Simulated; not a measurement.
# Simulated STM of Cr(100)-p(2x2)-C, hollow site, part 2 of 3

Wanted: filled- and empty-state images of Cr(100)-p(2x2)-C, hollow site.

Plane-wave DFT, PBE-D3(BJ), built-in PAW (the session's first sound run).

So far, work function, upper face (eV): step 2 (relaxing the slab) 4.18.

## (3) Band densities for the images

This step: plane-wave DFT, PBE-D3(BJ), built-in PAW; Tersoff-Hamann images.

In the Tersoff-Hamann model the current follows the density of the states between the Fermi level and the bias, at the tip's place. That density is a faint tail, so the mesh is dense, empty bands are added and converged tightly, and narrow windows give the spectrum.

input.yaml reads:

```yaml
crystal:
  lattice:
    - [5.76, 0.0, 0.0]
    - [0.0, 5.76, 0.0]
    - [0.0, 0.0, 23.5725269226]
  atoms:
    - { symbol: Cr, position: [0.0, 0.0, 0.3605892583], spin: 2.0 }
    - { symbol: Cr, position: [0.0, 0.5, 0.3605892583], spin: 2.0 }
    - { symbol: Cr, position: [0.5, 0.0, 0.3605892583], spin: 2.0 }
    - { symbol: Cr, position: [0.5, 0.5, 0.3605892583], spin: 2.0 }
    - { symbol: Cr, position: [0.25, 0.25, 0.4216773209], spin: -2.0 }
    - { symbol: Cr, position: [0.25, 0.75, 0.4216773209], spin: -2.0 }
    - { symbol: Cr, position: [0.75, 0.25, 0.4216773209], spin: -2.0 }
    - { symbol: Cr, position: [0.75, 0.75, 0.4216773209], spin: -2.0 }
    - { symbol: Cr, position: [-0.001830051, -0.001830051, 0.4820434455], spin: 2.0 }
    - { symbol: Cr, position: [-0.001830051, 0.501830051, 0.4820434455], spin: 2.0 }
    - { symbol: Cr, position: [0.501830051, -0.001830051, 0.4820434455], spin: 2.0 }
    - { symbol: Cr, position: [0.501830051, 0.501830051, 0.4820434455], spin: 2.0 }
    - { symbol: Cr, position: [0.25, 0.25, 0.5376326731], spin: -2.0 }
    - { symbol: Cr, position: [0.25, 0.75, 0.5444278831], spin: -2.0 }
    - { symbol: Cr, position: [0.75, 0.25, 0.5444278831], spin: -2.0 }
    - { symbol: Cr, position: [0.75, 0.75, 0.5443334519], spin: -2.0 }
    - { symbol: Cr, position: [0.009451708, 0.009451708, 0.6020652151], spin: 2.0 }
    - { symbol: Cr, position: [0.009451708, 0.490548292, 0.6020652151], spin: 2.0 }
    - { symbol: Cr, position: [0.490548292, 0.009451708, 0.6020652151], spin: 2.0 }
    - { symbol: Cr, position: [0.490548292, 0.490548292, 0.6020652151], spin: 2.0 }
    - { symbol: C, position: [0.25, 0.25, 0.6248998558] }
magnetization:
  spin_polarized: true
kpoints:
  mp_grid: { grid: [10, 10, 1] }
hamiltonian:
  xc: pbe
  dispersion: d3bj
scf:
  occupations: { method: fermi_dirac, width: 0.05 }
  convergence: { dr2_threshold: 1.0e-09 }
  n_extra_bands: 39
efield:
  axis: 3
  dipole_correction: true
  ramp_position: 0.97
  ramp_width: 0.06
output:
  band_densities:
    - { e_range: [-0.05, 0] }
    - { e_range: [-0.4, 0] }
    - { e_range: [-1.2, 0] }
    - { e_range: [0, 0.05] }
    - { e_range: [0, 0.4] }
    - { e_range: [0, 1.2] }
    - { e_range: [-2.0, -1.8] }
    - { e_range: [-1.8, -1.6] }
    - { e_range: [-1.6, -1.4] }
    - { e_range: [-1.4, -1.2] }
    - { e_range: [-1.2, -1.0] }
    - { e_range: [-1.0, -0.8] }
    - { e_range: [-0.8, -0.6] }
    - { e_range: [-0.6, -0.4] }
    - { e_range: [-0.4, -0.2] }
    - { e_range: [-0.2, 0.0] }
    - { e_range: [0.0, 0.2] }
    - { e_range: [0.2, 0.4] }
    - { e_range: [0.4, 0.6] }
    - { e_range: [0.6, 0.8] }
    - { e_range: [0.8, 1.0] }
    - { e_range: [1.0, 1.2] }
    - { e_range: [1.2, 1.4] }
    - { e_range: [1.4, 1.6] }
    - { e_range: [1.6, 1.8] }
    - { e_range: [1.8, 2.0] }
  band_residual_tolerance: 0.0001
  dos: { projected: true, e_range: [-5, 4] }
  write_potential: true
  write_density: true
  volumetric_format: npy
```

Command:

```sh
dft run input.yaml --threads 4 --pin off --max-ram 12288MiB --backend cpu --events-out ev --progress --plain --runs-dir out
```

Numbers of over 12 decimals in the logs are rounded to 6 here.

The log of the run:

```text
Warning: the band count 181 (scf.n_extra_bands) hosts the net moment |M| = 8.0000 μB (N_el = 284) but caps the reachable moment at 2·n_bands − N_el = 78.0000 μB, below the 195 bands that the automatic rule leaves for it — a moment growing past the seed, or the majority channel's smearing tail, pins there with fewer empty majority states than that count leaves; raise or omit scf.n_extra_bands unless the cap is intended
[...]
Crystal: 21 atoms, lattice volume = 782.080 Å³
Basis set: ecut = 420 eV, 15363 PW (Γ)
Bands: 181, of which v1, the nominal top of the filled ones, is band 142 counted from 1 (141 counted from 0)
Symmetry: 8 space group operations
k-points: 21 of 100
[...]
Starting moments: Σ|m| = 40 μB on 20 of 21 sites
[...]
SCF iter   1: F=—  HF=-67846.987276 eV  |F-HF|=—  |Δ(HF+E_count)|=         —  Δρ=7.75e-2 (↑7.75e-2 ↓7.51e-2)  dr2=1.62e2  dr2_m=1.24e1  M=8.158 μB ∫|m|=20.514 μB  β_m=1.00  ethr=3.10e-3  p=-0.000 e·Å  D=-1.12e-6 V/Å  ΔV_dip=0.00 eV  dr2_dipole=4.87e0  V_vac-E_F(+/−)=6.48/6.48 eV  ⟨swp⟩=9.5  Hψ=37652  notcnv=0  defer=2
[...]
SCF iter  18: F=-67800.566645 eV  HF=-67800.566645 eV  |F-HF|=7.71e-10  |Δ(HF+E_count)|=   1.19e-9  Δρ=1.64e-7 (↑6.35e-8 ↓1.64e-7)  dr2=4.14e-10  dr2_m=5.16e-11  M=13.712 μB ∫|m|=38.338 μB  ethr=1.00e-12  p=-0.091 e·Å  D=-2.11e-2 V/Å  ΔV_dip=0.50 eV  dr2_dipole=2.49e-11  V_vac-E_F(+/−)=4.17/3.68 eV  ⟨swp⟩=15.6  Hψ=32439  notcnv=0
SCF 1 converged in 18 iterations: F = -67800.566645 eV  dr2 = 4.14e-10
[...]
NSCF: frozen V_eff on 21 k-points
efield: sawtooth ramp at fractional position 0.9700 (kept from the solve that this one continues, or follows in the run), width 0.0600; the density the first Hamiltonian is built on has a dipole p = -0.091 e·Å; the dipole correction subtracts the counter field D = -2.11e-2 V/Å, which shifts the + side's vacuum level by +0.50 eV against the − side's; the planar-averaged density in the ramp window peaks in size at 7.8e-6 e/Å³
SCF converged after 18 iterations
Magnetization: 13.7120 μB (148.8560 up, 135.1440 down)
Absolute magnetization: 38.3379 μB (∫|ρ↑−ρ↓|, with the PAW one-centre terms)
[...]
Per-site moments (μB) at R_I (Å): [(2.584394, 1.028838), (2.584394, 1.028838), (2.584394, 1.028838), (2.584394, 1.028838), (-1.514150, 1.028838), (-1.482265, 1.024820), (-1.482265, 1.024820), (-1.470031, 1.019767), (1.155334, 1.004099), (1.155334, 1.004099), (1.155334, 1.004099), (1.155334, 1.004099), (-1.004684, 0.848557), (-1.341715, 1.010337), (-1.341715, 1.010337), (-1.338016, 1.030648), (1.743148, 0.838226), (1.743148, 0.838226), (1.743148, 0.838226), (1.743148, 0.838226), (-0.183540, 0.838226)]
Free energy (F): -67800.566645 eV
[...]
Internal energy: -67800.464282 eV  (E = F + TS)
E sigma→0 (E₀):  -67800.515463 eV
Entropy (-TS):   -0.102362 eV (-4.874 meV/atom)
Fermi energy:    3.225609 eV
Dipole field:    D = -0.021118 V/Å  (p = -0.091272 e·Å, saw-weighted, corrected)
Work function:   Φ+ = 4.1739 eV   Φ− = 3.6761 eV
[...]
--- Band table (eV; the first three rows and the last of 42) ---
  k-point 0 ↑: bands = [... 138 lower, 2.4836, 2.8727, 2.8750, 3.0186, 3.0595, 3.0676, 3.0885, 3.1257, ... 35 higher]
  k-point 1 ↑: bands = [... 138 lower, 2.5312, 2.8973, 2.8977, 2.9397, 2.9435, 3.0577, 3.1335, 3.1368, ... 35 higher]
  k-point 2 ↑: bands = [... 138 lower, 2.6211, 2.6834, 2.7352, 2.8495, 2.8566, 2.9582, 3.0083, 3.0957, ... 35 higher]
  k-point 20 ↓: bands = [... 138 lower, 4.0444, 4.0836, 4.1288, 4.1288, 4.1547, 4.2511, 4.2553, 4.3412, ... 35 higher]
--- Band densities, each state counted as filled ---
  window                                       electrons  max residual (eV)  cut levels
  e_range: [-0.05, 0]                0.340000 + 0.200000             2.5e-6           0
  e_range: [-0.4, 0]                 4.140000 + 1.490000             2.5e-6           0
  e_range: [-1.2, 0]               17.770000 + 11.880000             2.5e-6           0
  e_range: [0, 0.05]                 0.460000 + 0.140000             2.4e-6           0
  e_range: [0, 0.4]                  4.220000 + 2.010000             1.3e-5           0
  e_range: [0, 1.2]                17.500000 + 18.530000             2.8e-5           0
  e_range: [-2, -1.8]                4.390000 + 3.230000             1.4e-6           0
  e_range: [-1.8, -1.6]              3.680000 + 3.010000             2.0e-6           0
  e_range: [-1.6, -1.4]              3.830000 + 2.880000             2.1e-6           0
  e_range: [-1.4, -1.2]              3.350000 + 3.990000             2.1e-6           0
  e_range: [-1.2, -1]                3.930000 + 3.110000             2.2e-6           0
  e_range: [-1, -0.8]                4.640000 + 3.070000             2.2e-6           0
  e_range: [-0.8, -0.6]              2.820000 + 2.730000             2.1e-6           0
  e_range: [-0.6, -0.4]              2.240000 + 1.480000             2.0e-6           0
  e_range: [-0.4, -0.2]              2.520000 + 0.570000             2.1e-6           0
  e_range: [-0.2, 0]                 1.620000 + 0.920000             2.5e-6           0
  e_range: [0, 0.2]                  1.840000 + 0.780000             6.5e-6           0
  e_range: [0.2, 0.4]                2.380000 + 1.230000             1.3e-5           0
  e_range: [0.4, 0.6]                2.590000 + 2.050000             4.9e-5           0
  e_range: [0.6, 0.8]                1.980000 + 2.580000             3.8e-5           0
  e_range: [0.8, 1]                  2.930000 + 5.030000             4.2e-5           0
  e_range: [1, 1.2]                  5.780000 + 6.860000             2.8e-5           0
  e_range: [1.2, 1.4]                4.750000 + 5.680000             5.6e-6           0
  e_range: [1.4, 1.6]                4.530000 + 5.310000             4.6e-6           0
  e_range: [1.6, 1.8]                2.600000 + 4.280000             4.5e-6           0
  e_range: [1.8, 2]                  2.600000 + 4.220000             4.1e-6           0
```

The job ended after 16 min (4 threads of Arm Neoverse V1, shared host; peak memory 7 GiB).

This step gave:

| Quantity | Value |
| --- | --- |
| energy at zero smearing | -67800.5155 eV |
| total moment | 13.71 μB |
| work function, upper face | 4.174 eV |
| work function, lower face | 3.676 eV |
| dipole along the normal | -0.09127 e·Å |
| decay constant at -0.05 V | 1.085 Å⁻¹ |
| decay constant at -0.4 V | 1.088 Å⁻¹ |
| decay constant at -1.2 V | 1.129 Å⁻¹ |
| decay constant at +0.05 V | 1.121 Å⁻¹ |
| decay constant at +0.4 V | 1.071 Å⁻¹ |
| decay constant at +1.2 V | 1.035 Å⁻¹ |
| step between the vacuum levels | 0.4978 eV |

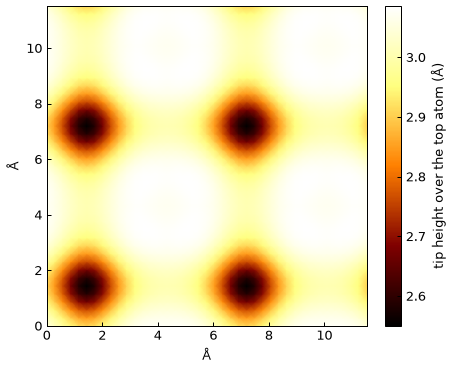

Tip height over the top atom over a1 and a2. Constant current at the density 3.990e-04 e/Å^3, sample bias +1.2 V. The cell is repeated, with its origin at the lower left corner.

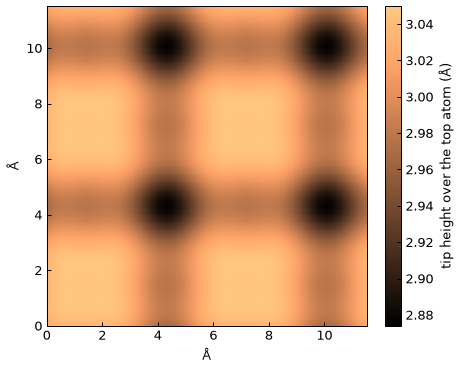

Tip height over the top atom over a1 and a2. Constant current at the density 8.752e-06 e/Å^3, sample bias -0.05 V. The cell is repeated, with its origin at the lower left corner.

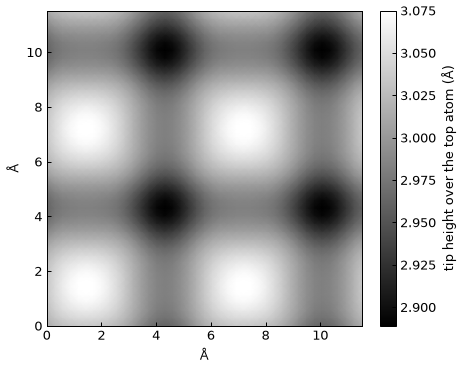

Tip height over the top atom over a1 and a2. Constant current at the density 6.677e-05 e/Å^3, sample bias -0.4 V. The cell is repeated, with its origin at the lower left corner.

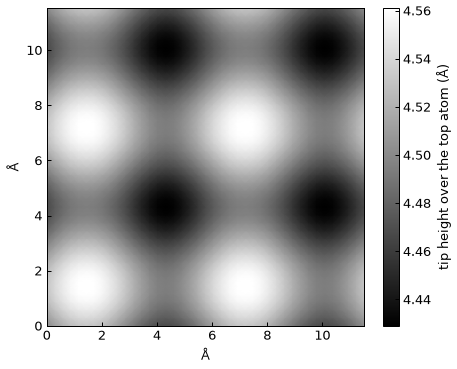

Tip height over the top atom over a1 and a2. Constant current at the density 2.623e-06 e/Å^3, sample bias -0.4 V. The cell is repeated, with its origin at the lower left corner.

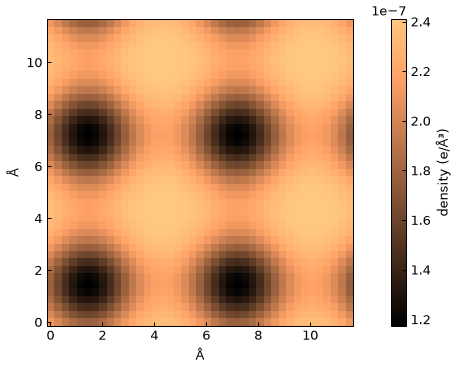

Density over a1 and a2. Constant height 4.5 Å over the top atom, sample bias +0.05 V. The cell is repeated, with its origin at the lower left corner.

The local density of states 4 A over the top atom by energy, zero at the Fermi level; values in e/(Å³ eV):

```tsv
energy (eV)	mean over the cell	over C (atom 21)	over Cr (atom 17)
-1.90	3.0e-6	2.9e-6	2.8e-6
-1.70	3.5e-6	3.1e-6	3.4e-6
-1.50	7.6e-6	6.0e-6	7.5e-6
-1.30	5.4e-6	5.5e-6	5.3e-6
-1.10	4.2e-6	3.4e-6	4.0e-6
-0.90	8.4e-6	6.6e-6	8.1e-6
-0.70	8.7e-6	1.0e-5	8.6e-6
-0.50	7.6e-6	7.7e-6	7.4e-6
-0.30	1.9e-5	2.6e-5	1.9e-5
-0.10	2.0e-5	2.0e-5	2.0e-5
-0.03	2.1e-5	2.4e-5	2.1e-5
0.03	1.3e-5	6.7e-6	1.3e-5
0.10	2.1e-5	1.1e-5	2.2e-5
0.30	3.7e-5	1.9e-5	3.9e-5
0.50	4.6e-5	1.3e-5	4.8e-5
0.70	7.6e-5	4.2e-5	7.8e-5
0.90	3.8e-5	2.5e-5	4.0e-5
1.10	3.8e-5	3.8e-5	3.9e-5
1.30	3.8e-5	3.6e-5	3.9e-5
1.50	5.2e-5	5.3e-5	5.5e-5
1.70	4.3e-5	3.9e-5	4.6e-5
```

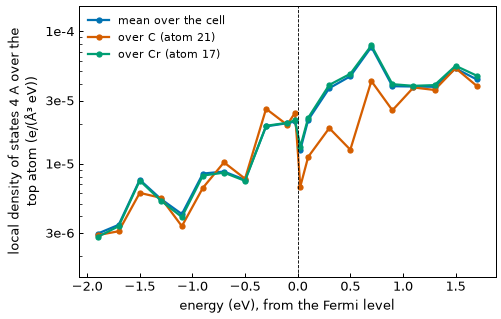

Local density of states 4 A over the top atom against energy.

Table of spin polarisation of the vacuum states at 4 A by energy, zero at the Fermi level:

```tsv
energy (eV)	mean over the cell	over C (atom 21)	over Cr (atom 17)
-1.90	0.198	-0.420	0.203
-1.70	0.748	0.491	0.778
-1.50	0.868	0.675	0.879
-1.30	0.434	0.391	0.450
-1.10	0.282	0.307	0.305
-0.90	0.354	0.531	0.383
-0.70	0.609	0.796	0.622
-0.50	0.667	0.805	0.682
-0.30	0.905	0.943	0.914
-0.10	0.645	0.714	0.658
-0.03	0.704	0.732	0.708
0.03	0.890	0.988	0.903
0.10	0.198	-0.155	0.236
0.30	-0.0433	-0.371	0.0175
0.50	-0.0725	-0.821	-0.0156
0.70	-0.625	-0.878	-0.592
0.90	-0.574	-0.792	-0.542
1.10	-0.694	-0.818	-0.686
1.30	-0.736	-0.620	-0.738
1.50	-0.597	-0.526	-0.603
1.70	-0.645	-0.257	-0.682
```

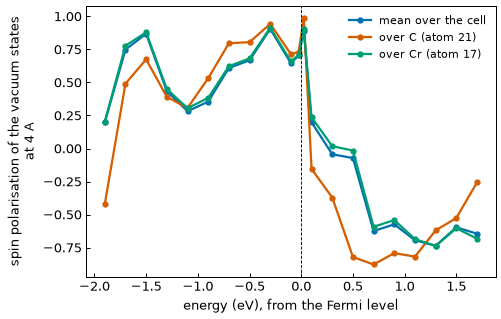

Spin polarisation of the vacuum states at 4 A against energy.

States from 0 to 0.4 eV. Table of planar mean of the window's density by height over the top atom:

```tsv
height over the top atom (Å)	planar mean of the window's density (e/Å³)
1.50	0.00206
1.75	0.00126
2.00	7.6e-4
2.25	4.6e-4
2.50	2.8e-4
2.75	1.6e-4
3.00	9.8e-5
3.25	5.8e-5
3.50	3.4e-5
3.75	2.0e-5
4.00	1.2e-5
4.25	6.8e-6
4.50	4.0e-6
4.75	2.3e-6
5.00	1.4e-6
5.25	7.9e-7
5.50	4.6e-7
5.75	2.7e-7
6.00	1.6e-7
6.25	9.1e-8
6.50	5.3e-8
6.75	3.1e-8
7.00	1.8e-8
```

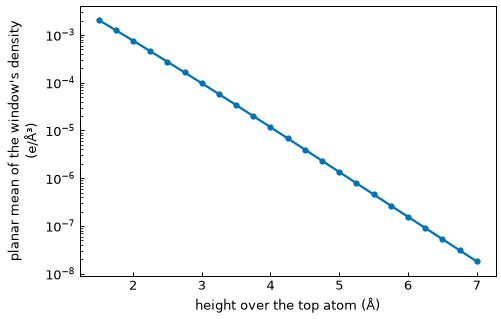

Planar mean of the window's density, plotted against height over the top atom.

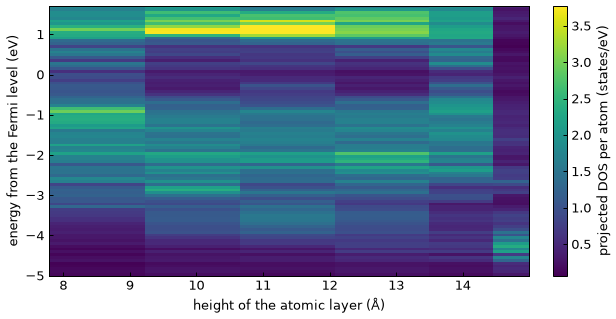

Projected DOS per atom over height of the atomic layer and energy from the Fermi level. Layers: Cr4 Cr4 Cr4 Cr4 Cr4 C from below.

Site moment by atom:

```tsv
atom	site moment (μB)
Cr1	2.58
Cr2	2.58
Cr3	2.58
Cr4	2.58
Cr5	-1.51
Cr6	-1.48
Cr7	-1.48
Cr8	-1.47
Cr9	1.16
Cr10	1.16
Cr11	1.16
Cr12	1.16
Cr13	-1.00
Cr14	-1.34
Cr15	-1.34
Cr16	-1.34
Cr17	1.74
Cr18	1.74
Cr19	1.74
Cr20	1.74
C21	-0.18
```

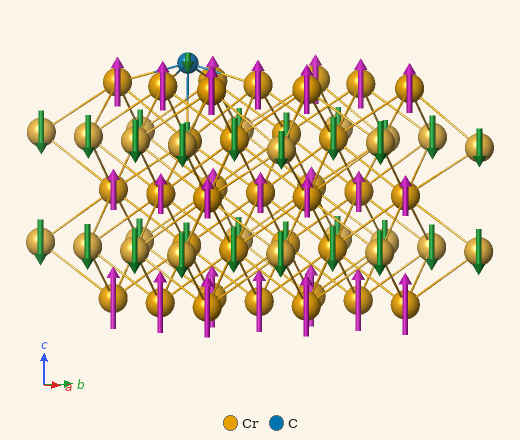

Site moment as arrows, the longest 2.58 μB. Up and down stand for the sign. Arrows give size and sign along the axis of quantisation, drawn up and down the page. Each arrow also spans its atom, so small moments look longer than they are. The two directions have two colours. Some periodic images of atoms are drawn too.

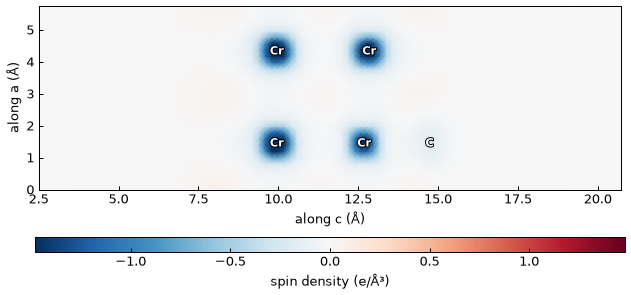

Spin density in the ca plane at fractional y = 0.250, with atoms of Cr and C within 0.2 Å of it. The far vacuum is left out of the map.

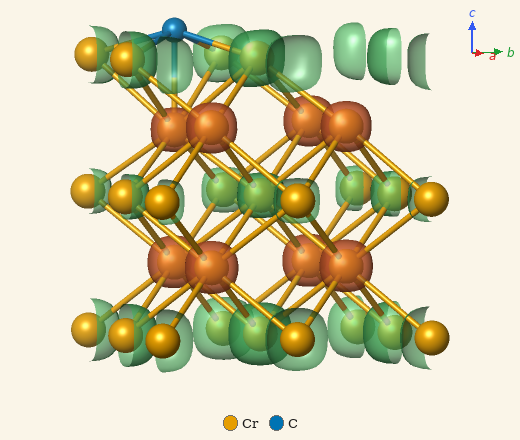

Surfaces of spin density = ±0.53 e/Å³, which hold about 50 % of the integral of its size. The two colours are the two signs.

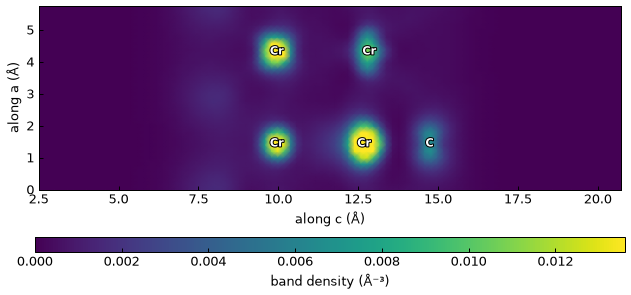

Band density in the ca plane at fractional y = 0.250, with atoms of Cr and C within 0.2 Å of it. The far vacuum is left out of the map.

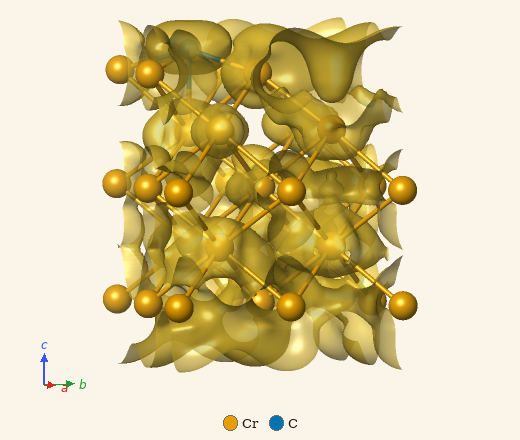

Surface of band density = 0.0012 Å⁻³, which holds about 70 % of the integral of its size.

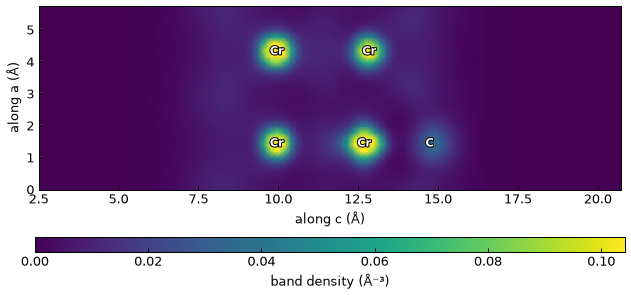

Band density in the ca plane at fractional y = 0.250, with atoms of Cr and C within 0.2 Å of it. The far vacuum is left out of the map.

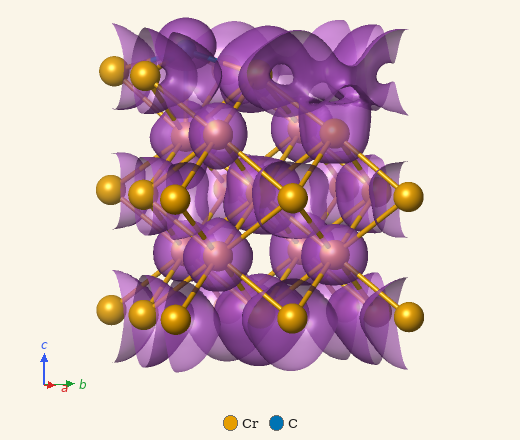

Surface of band density = 0.013 Å⁻³, which holds about 70 % of the integral of its size.

By hand: a state at energy E under a flat barrier decays with κ = 0.512 √(barrier in eV) Å⁻¹. For the window at +0.05 V the mean barrier is 4.17 − (+0.03) = 4.15 eV, so κ = 1.04 Å⁻¹ for states at the zone centre; the fit gives 1.12 Å⁻¹. It is larger, as for states with momentum along the surface, which decay faster.

Over the biases and setpoints the corrugation runs from 0.045 to 0.59 Å.

(Part 2 of 3 ends here.)

[Logs are printed without paths, hosts, clocks, repeated set-up lines and the standing remarks that a program may print on its own settings, such as how far it seeks lower states.]

[Hosts, paths, dates, database ids (printed as entryN), source tags and the programs' standing remarks are cut or masked in the printed files.]
